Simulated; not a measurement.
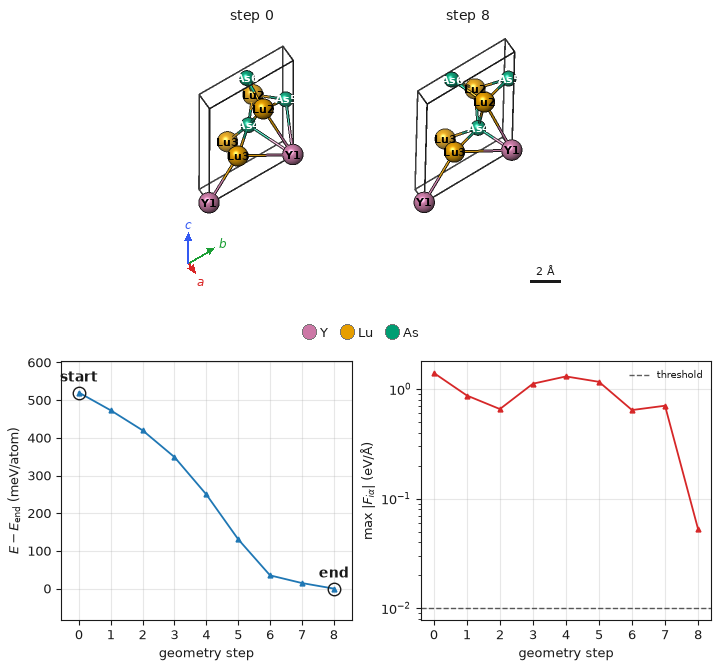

First and last geometry of a relaxation of a crystal of YLu₂As₃ (built on the YB2Ru3-191 type type), with the history of the run. Style: ball-and-stick. Shown: the cell of the calculation, reduced to other axes, slightly off an axis. Lengths and directions refer to the drawn axes.

Case: shaken.

Theory: DFT, PBEsol, plane waves, PAW.

Input
```yaml
crystal:
  lattice:
    - [6.659457446, -0.0507709988, 0.0011427378]
    - [-3.3736976977, 5.6111720581, -0.0142416989]
    - [0.0006638689, -0.0091703117, 3.9216592728]
  atoms:
    - { symbol: "Y", position: [0.0035026475, -0.0067392824, -0.0109837857] }
    - { symbol: Lu, position: [0.3588445164, 0.6856846452, 0.0026057924] }
    - { symbol: Lu, position: [0.6619136496, 0.330607228, 0.0068199999] }
    - { symbol: As, position: [0.4723200115, -0.0114514707, 0.492364235] }
    - { symbol: As, position: [0.0230960459, 0.5002464342, 0.4693893082] }
    - { symbol: As, position: [0.4911671818, 0.5022497497, 0.4959662577] }
kpoints:
  mp_grid: { grid: [6, 6, 4] }
hamiltonian:
  xc: pbesol
scf:
  occupations: { method: fermi_dirac, width: 0.05 }
relax:
  f_tol: 0.01
  cell: {}
  max_steps: 120
output:
  write_density: true
  write_potential: true
  elf: true
  volumetric_format: npy
```

Launched with:
```bash
dft run input.yaml --threads 2 --pin off --max-ram 2211MiB --backend cpu --events-out ev --progress --plain --runs-dir out
```

> Did the run converge, and what did it change?

The run was cut off at its time limit before the relaxation converged, so the last structure is only a point on the way. Over 8 geometry steps the energy falls by 520 meV per atom. The largest force component goes from 1.4 to 0.053 eV/Å. Pressure: 0.15 GPa at the start and 0.18 GPa at the end. The atom that moves furthest relative to the cell is As6 (1.13 Å along −b). By element the largest moves are As 1.13 Å, Lu 0.16 Å, Y 0.06 Å. The volume changes by −3.4 %, with a 3.922 → 3.559 Å (−9.3 %), b 6.459 → 6.806 Å (+5.4 %), c 6.547 → 6.776 Å (+3.5 %), α 61.6° → 59.1°, β 89.8° → 90.0°, γ 89.8° → 90.0°. Near-neighbour distances that change, for instance: Y1–As6 3.761 → 4.842 Å, Y1–As5 3.805 → 4.820 Å, Y1–As5 (another image) 3.869 → 4.818 Å, Y1–As5 (another image) 3.846 → 2.904 Å. Bond angles that change, for instance: Lu2–As6–Lu3 176.2° → 134.3°, Lu2–As6–Lu3 175.2° → 134.3°, Lu2–As5–Lu3 175.7° → 135.3°. The space group stays P1 (No. 1). The run took 25 min on 2 threads of AMD EPYC (Zen 3) (shared host), peak memory 0.82 GiB.

| step | E − E(0), meV/atom | largest force component, eV/Å | pressure, GPa | volume, Å³/atom |
| --- | --- | --- | --- | --- |
| 0 | 0.00 | 1.4046 | 0.15 | 24.312 |
| 1 | -47.18 | 0.8742 | 0.72 | 23.957 |
| 2 | -100.30 | 0.6577 | -0.02 | 24.078 |
| 3 | -171.26 | 1.1209 | 0.21 | 23.814 |
| 4 | -270.36 | 1.3056 | -0.24 | 23.707 |
| 5 | -389.28 | 1.1658 | -0.63 | 23.632 |
| 6 | -485.07 | 0.6440 | -0.59 | 23.546 |
| 7 | -505.47 | 0.7055 | 0.41 | 23.423 |
| 8 | -520.20 | 0.0529 | 0.18 | 23.474 |
